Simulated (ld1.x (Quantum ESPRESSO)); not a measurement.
# An ultrasoft potential for europium, from input to tests

Task: generate the file, and judge it by its errors in other configurations, its logarithmic derivatives, its ghosts and its cutoff.

Method: ld1.x (Quantum ESPRESSO) 7.5, PBE, scalar-relativistic.

## 1. Settings

Typed settings, in words:

| Property | Result |
| --- | --- |
| element | europium (Eu, Z = 63) |
| type | ultrasoft |
| frozen core | [Kr] 4d10 |
| valence charge | 17 |
| reference configuration | 4f7 5s2 5p6 5d0 6s2 6p0 |
| partial waves | 5s (bound): rcut 1.75, rcutus 2.15 bohr; 6s (bound): rcut 1.75, rcutus 2.15 bohr; 5p (bound): rcut 2.80, rcutus 3.35 bohr; 6p (bound, empty): rcut 2.80, rcutus 3.35 bohr; 5d (bound, empty): rcut 2.80, rcutus 3.50 bohr; 5d channel at 0.3 Ry: rcut 2.80, rcutus 3.50 bohr; 4f (bound): rcut 1.20, rcutus 1.65 bohr; 4f channel at 0.35 Ry: rcut 1.20, rcutus 1.65 bohr |
| local potential | all-electron potential smoothed inside 2.15 bohr (lloc = -1) |
| core correction | not asked for |
| augmentation charge | PSQ, inside the norm-conserving radii |

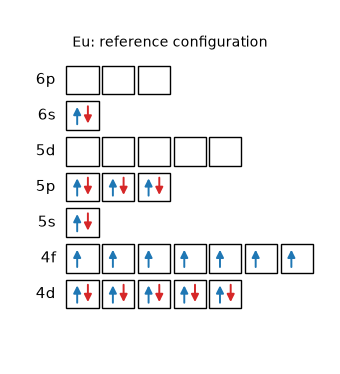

The outer shells as boxes. The arrows follow Hund's rule for the drawing; the calculation itself is spin-unpolarised.

An earlier all-electron run gives the scale for the radii.

All-electron outer shells of the reference configuration (PBE, scalar-relativistic, ld1.x):

| shell | level (eV) | outermost node (bohr) | outermost maximum (bohr) |
| --- | --- | --- | --- |
| 4p | -258.32 | 0.30 | 0.55 |
| 4d | -134.83 | 0.27 | 0.57 |
| 5s | -44.66 | 0.67 | 1.23 |
| 5p | -23.77 | 0.72 | 1.41 |
| 6s | -3.62 | 1.67 | 3.60 |
| 4f | -2.72 | – | 0.60 |
| 5d | -1.56 | 0.82 | 2.16 |
| 6p | -1.20 | 2.02 | 4.93 |

## 2. Generating the potential

Input file Eu.in:

```
 &input
   title='Eu', zed=63., rel=1, dft='PBE', iswitch=3,
   config='[Xe] 4f7 5d0 6s2 6p0',
   nld=4, rlderiv=3.80, eminld=-5.0, emaxld=5.0, deld=0.02
 /
 &inputp
   pseudotype=3, tm=.true., lloc=-1, rcloc=2.15,
   nlcc=.false.,
   which_augfun='PSQ', rmatch_augfun_nc=.true.,
   file_pseudopw='Eu.UPF', file_wfcaegen='ae.wfc', file_wfcncgen='nc.wfc', file_beta='beta', file_chi='chi', file_wfcusgen='us.wfc'
 /
8
5S  1  0   2.00   0.00  1.75  2.15  0.0
6S  2  0   2.00   0.00  1.75  2.15  0.0
5P  2  1   6.00   0.00  2.80  3.35  0.0
6P  3  1   0.00   0.00  2.80  3.35  0.0
5D  3  2   0.00   0.00  2.80  3.50  0.0
5D  3  2   0.00   0.30  2.80  3.50  0.0
4F  4  3   7.00   0.00  1.20  1.65  0.0
4F  4  3   0.00   0.35  1.20  1.65  0.0
 &test
   configts(1)='4f7 5s2 5p6 5d0 6s2 6p0'
 /
```

Launch:

```bash
$ ld1.x < Eu.in > Eu.out
```

What the program wrote to Eu.out (without the banner and most projector matrices):

```text
     Program LD1 v.7.5
     --------------------------- All-electron run ----------------------------

     Eu
     scalar relativistic calculation

     atomic number is 63.00
     dft =PBE   lsd =0 sic =0 latt =0  beta=0.20 tr2=1.0E-14
     Exchange-correlation= PBE
                           (   1   4   3   4   0   0   0)
     mesh =1261 r(mesh) = 100.16965 a.u. xmin = -7.00 dx = 0.01250
     1 Ry =  13.60569312 eV, c = 137.03599908

     n l     nl                  e(Ry)          e(Ha)          e(eV)
     1 0     1S 1( 2.00)     -3555.2366     -1777.6183    -48371.4578
     2 0     2S 1( 2.00)      -583.8115      -291.9057     -7943.1601
     2 1     2P 1( 6.00)      -520.1192      -260.0596     -7076.5819
     3 0     3S 1( 2.00)      -128.4701       -64.2351     -1747.9252
     3 1     3P 1( 6.00)      -108.6520       -54.3260     -1478.2859
     4 0     4S 1( 2.00)       -25.5039       -12.7520      -346.9986
     4 1     4P 1( 6.00)       -18.9862        -9.4931      -258.3200
     3 2     3D 1(10.00)       -82.1721       -41.0860     -1118.0082
     5 0     5S 1( 2.00)        -3.2828        -1.6414       -44.6643
     5 1     5P 1( 6.00)        -1.7473        -0.8736       -23.7732
     4 2     4D 1(10.00)        -9.9095        -4.9548      -134.8257
     4 3     4F 1( 7.00)        -0.1997        -0.0998        -2.7164
     5 2     5D 1( 0.00)        -0.1144        -0.0572        -1.5568
     6 0     6S 1( 2.00)        -0.2663        -0.1331        -3.6226
     6 1     6P 1( 0.00)        -0.0879        -0.0440        -1.1962

     final scf error:  9.8E-15 reached in  29 iterations

     Etot =  -21688.134426 Ry,  -10844.067213 Ha, -295082.101417 eV

     Ekin =   23237.148938 Ry,   11618.574469 Ha,  316157.517498 eV
     Encl =  -52865.583343 Ry,  -26432.791671 Ha, -719272.903730 eV
     Eh   =    8424.299129 Ry,    4212.149564 Ha,  114618.428722 eV
     Exc  =    -483.999150 Ry,    -241.999575 Ha,   -6585.143907 eV

     normalization and overlap integrals

     s(1S/1S) =  1.000000  <r> =   0.0223  <r2> =    0.0007  r(max) =   0.0142
     s(2S/2S) =  1.000000  <r> =   0.0951  <r2> =    0.0107  r(max) =   0.0806
     s(2P/2P) =  1.000000  <r> =   0.0839  <r2> =    0.0086  r(max) =   0.0652
     s(3S/3S) =  1.000000  <r> =   0.2495  <r2> =    0.0711  r(max) =   0.2275
     s(3P/3P) =  1.000000  <r> =   0.2480  <r2> =    0.0713  r(max) =   0.2247
     s(4S/4S) =  1.000000  <r> =   0.5660  <r2> =    0.3615  r(max) =   0.5256
     s(4P/4P) =  1.000000  <r> =   0.5994  <r2> =    0.4086  r(max) =   0.5526
     s(3D/3D) =  1.000000  <r> =   0.2259  <r2> =    0.0600  r(max) =   0.1839
     s(5S/5S) =  1.000000  <r> =   1.3808  <r2> =    2.1470  r(max) =   1.2298
     s(5P/5P) =  1.000000  <r> =   1.6302  <r2> =    3.0277  r(max) =   1.4111
     s(4D/4D) =  1.000000  <r> =   0.6541  <r2> =    0.4967  r(max) =   0.5737
     s(4F/4F) =  1.000000  <r> =   0.9778  <r2> =    1.3493  r(max) =   0.5956
     s(5D/5D) =  1.000000  <r> =   3.3753  <r2> =   14.4915  r(max) =   2.1584
     s(6S/6S) =  1.000000  <r> =   4.2666  <r2> =   20.7166  r(max) =   3.6034
     s(6P/6P) =  1.000000  <r> =   6.0331  <r2> =   41.9713  r(max) =   4.9252

     ------------------------ End of All-electron run ------------------------

     --------------------- Generating US pseudopotential ---------------------

      Generating local potential from pseudized AE potential:
      Matching radius rcloc =   2.1500

      Local pseudo, rcloc= 2.132 Estimated cut-off energy=     5.52 Ry
      Wfc-us  5S rcutus= 2.132  Estimated cut-off energy=    12.00 Ry
      Wfc-us  6S rcutus= 2.132  Estimated cut-off energy=    23.88 Ry
      Wfc-us  5P rcutus= 3.343  Estimated cut-off energy=     7.96 Ry
      Wfc-us  6P rcutus= 3.343  Estimated cut-off energy=    14.93 Ry
      Wfc-us  5D rcutus= 3.514  Estimated cut-off energy=     9.24 Ry
      Wfc-us  5D rcutus= 3.514  Estimated cut-off energy=    13.25 Ry
      Wfc-us  4F rcutus= 1.660  Estimated cut-off energy=    57.82 Ry
      Wfc-us  4F rcutus= 1.660  Estimated cut-off energy=    76.61 Ry

     Q pseudized with Bessel functions
     Expected ecutrho=     382.3971 due to l1=  3   l2=  3

     ------------------- End of pseudopotential generation -------------------

     [... the all-electron block is printed once more ...]


     Computing logarithmic derivative in   3.81193
     Computing logarithmic derivative in   3.81193
     Computing the partial wave expansion
     R is outside the sphere for l=    0 j= 0.00
     R is outside the sphere for l=    0 j= 0.00
     R is outside the sphere for l=    1 j= 0.00
     R is outside the sphere for l=    1 j= 0.00
     R is outside the sphere for l=    2 j= 0.00
     R is outside the sphere for l=    2 j= 0.00
     R is outside the sphere for l=    3 j= 0.00
     R is outside the sphere for l=    3 j= 0.00

     ---------------------- Testing the pseudopotential ----------------------

     Eu
     scalar relativistic calculation

     atomic number is 63.00   valence charge is 17.00
     dft =PBE   lsd =0 sic =0 latt =0  beta=0.20 tr2=1.0E-14
     mesh =1261 r(mesh) = 100.16965 xmin = -7.00 dx = 0.01250

     n l     nl             e AE (Ry)        e PS (Ry)    De AE-PS (Ry)
     4 3     4F   1( 7.00)       -0.19965       -0.19959       -0.00006
     1 0     5S   1( 2.00)       -3.28277       -3.28272       -0.00005
     2 1     5P   1( 6.00)       -1.74730       -1.74725       -0.00004
     3 2     5D   1( 0.00)       -0.11443       -0.11441       -0.00001
     2 0     6S   1( 2.00)       -0.26626       -0.26625       -0.00001
     3 1     6P   1( 0.00)       -0.08792       -0.08792        0.00000

     eps = 7.4E-15  iter = 15

     Etot =  -21688.134426 Ry,  -10844.067213 Ha, -295082.101417 eV
     Etotps =  -193.845065 Ry,     -96.922532 Ha,   -2637.396465 eV

     Ekin =      33.933167 Ry,      16.966584 Ha,     461.684262 eV
     Encl =    -430.160853 Ry,    -215.080427 Ha,   -5852.636566 eV
     Ehrt =     181.330234 Ry,      90.665117 Ha,    2467.123516 eV
     Ecxc =     -21.231370 Ry,     -10.615685 Ha,    -288.867505 eV
     Epseu=      42.283757 Ry,      21.141879 Ha,     575.299828 eV

     ---------------------- End of pseudopotential test ----------------------
```

It took 2.5 s on 1 thread, shared host. (Generation and the later configuration tests together.)

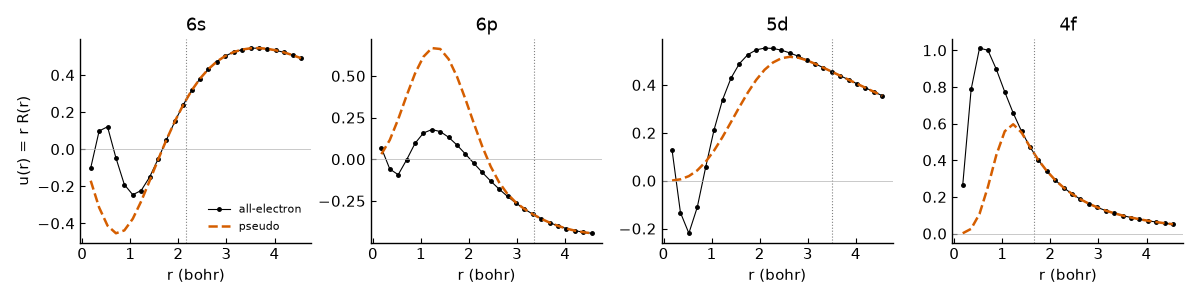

Bound waves of the atom and their pseudo partners (6s, 6p, 5d, 4f), with the matching radii dotted. The curves join 26 sampled radii, too few to resolve the innermost nodes.

## 3. Configuration tests

Input file Eu.test.in:

```
 &input
   title='Eu', zed=63., rel=1, dft='PBE', iswitch=2,
   config='[Xe] 4f7 5d0 6s2 6p0'
 /
 &test
   file_pseudo='Eu.UPF', nconf=8,
   configts(1)='4f7 5s2 5p6 5d0 6s2 6p0',
   configts(2)='4f7 5s2 5p6 5d0 6s1 6p0',
   configts(3)='4f7 5s2 5p6 5d0 6s0 6p0',
   configts(4)='4f6 5s2 5p6 5d0 6s0 6p0',
   configts(5)='4f6 5s2 5p6 5d1 6s1 6p0',
   configts(6)='4f6 5s2 5p6 5d1 6s2 6p0',
   configts(7)='4f6 5s2 5p6 5d0 6s2 6p0',
   configts(8)='4f7 5s2 5p5 5d0 6s2 6p0'
 /
```

Launch:

```bash
$ ld1.x < Eu.test.in > Eu.test.out
```

Eu.test.out, the pseudopotential blocks:

```text
     ---------------------- Testing the pseudopotential ----------------------

     Eu
     scalar relativistic calculation

     atomic number is 63.00   valence charge is 17.00
     dft =PBE   lsd =0 sic =0 latt =0  beta=0.20 tr2=1.0E-14
     mesh =1261 r(mesh) = 100.16965 xmin = -7.00 dx = 0.01250

     n l     nl             e AE (Ry)        e PS (Ry)    De AE-PS (Ry)
     4 3     4F   1( 7.00)       -0.19965       -0.19959       -0.00006
     1 0     5S   1( 2.00)       -3.28277       -3.28272       -0.00005
     2 1     5P   1( 6.00)       -1.74730       -1.74725       -0.00004
     3 2     5D   1( 0.00)       -0.11443       -0.11441       -0.00001
     2 0     6S   1( 2.00)       -0.26626       -0.26625       -0.00001
     3 1     6P   1( 0.00)       -0.08792       -0.08792        0.00000

     eps = 1.5E-15  iter = 15

     Etot =  -21688.134427 Ry,  -10844.067213 Ha, -295082.101418 eV
     Etotps =  -193.845065 Ry,     -96.922532 Ha,   -2637.396464 eV

     Ekin =      33.933167 Ry,      16.966584 Ha,     461.684262 eV
     Encl =    -430.160854 Ry,    -215.080427 Ha,   -5852.636568 eV
     Ehrt =     181.330234 Ry,      90.665117 Ha,    2467.123518 eV
     Ecxc =     -21.231370 Ry,     -10.615685 Ha,    -288.867505 eV
     Epseu=      42.283758 Ry,      21.141879 Ha,     575.299829 eV

     ---------------------- End of pseudopotential test ----------------------
```

7 tests gave no usable energy difference (4f7 5s2 5p6 5d0 6s1 6p0; 4f7 5s2 5p6 5d0 6s0 6p0; 4f6 5s2 5p6 5d0 6s0 6p0; 4f6 5s2 5p6 5d1 6s1 6p0; others); the test run stopped with "negative rho".

## 4. Scattering by logarithmic derivatives

Taken from the files of the generation run. The phase is arctan(r·u′/u) with u = r·R, unwrapped, with energies in Ry. A pole is an energy at which the radial function vanishes at the test radius. The pseudo phase is shifted by a multiple of π to meet the all-electron one at the reference energy. Levels narrower than the energy grid can be missing from the poles. Left out: s, p, where the overlap operator is not positive , so their phases aren't trusted. The last column is the largest difference on the grid between −1 and +1 Ry.

| channel | radius (bohr) | reference (Ry) | poles AE | poles PS | window around the reference with phases within 0.05 rad (Ry) | largest difference near zero (rad) |
| --- | --- | --- | --- | --- | --- | --- |
| d | 3.81 | -0.11 | 0.20, 3.12 | -0.49, 0.20, 3.65 | -0.5 to 1.2 | 3.139 |
| f | 3.81 | -0.20 | -0.18, 2.08 | -0.18, 2.09 | below 3.4 | 0.000 |

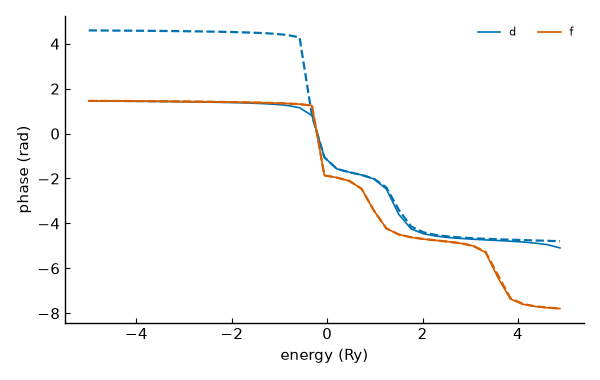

All-electron (solid) and pseudo (dashed) phases against energy.

## 5. Plane-wave convergence, by spherical Bessel functions

This step uses the generator's waves and projectors in a separate script. Basis: spherical Bessel functions vanishing at 20 bohr, q² up to the cutoff; potential fixed at the reference.

No cutoffs are read. The overlap operator is not positive in s, p (lowest eigenvalue -0.762), so the test is not defined there. Ghost test: ghost state, bound below the all-electron valence or empty levels of the same l: d at -6.7 eV (s, p not tested).

## 6. Summary of results

| quantity | value |
| --- | --- |
| cutoffs | not determined |
| bound ghosts | d at -6.74 eV |
| configuration tests | no usable energy difference |
| largest phase difference near zero energy, channels read | 3.139 rad |
| lowest eigenvalue of the overlap (Bessel basis) | -0.762 (p) |
| density cutoff estimated by the generator | 382 Ry |

In words: It has a bound ghost (d), a state that the atom doesn't have, and that rules the file out. The overlap operator is not positive definite in s, p, so a plane-wave run would break down once the basis is large enough. The test run broke off, so later configurations gave nothing; no test gave an energy difference. No cutoffs are read. Of the channels read, d scatters worst near zero energy, by up to 3.14 rad. A step near π is an extra or missing state, not a misfit of shape. The pseudo curves have a pole with no partner nearby in the atom's: d at -0.49 Ry. All of this concerns the isolated atom, not yet a solid.
